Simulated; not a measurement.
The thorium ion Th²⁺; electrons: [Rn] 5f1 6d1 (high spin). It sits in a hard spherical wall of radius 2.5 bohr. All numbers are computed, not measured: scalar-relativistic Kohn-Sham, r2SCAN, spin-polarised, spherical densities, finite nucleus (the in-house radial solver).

```
Z 90
configuration [Rn] 5f1 6d1 7s0 7p0 6f0
relativity scalar-relativistic
functional r2scan,r2scan
spin polarised
nucleus finite rms 5.7848 fm
wall 2.5 bohr
c 137.035999084
```

Wanted: the radial spin density.

The curve integrates to 2 unpaired electrons, held by 5f (+1) and 6d (+1). Its largest value, 1.73 electrons/bohr, lies near r = 1.7 bohr. Regions of the opposite sign are negligible.

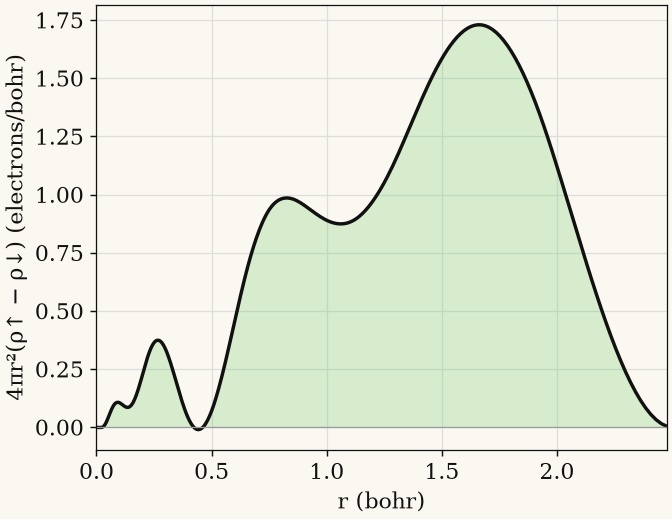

The run behind this took 0.37 s of wall time on one thread (processor not recorded).
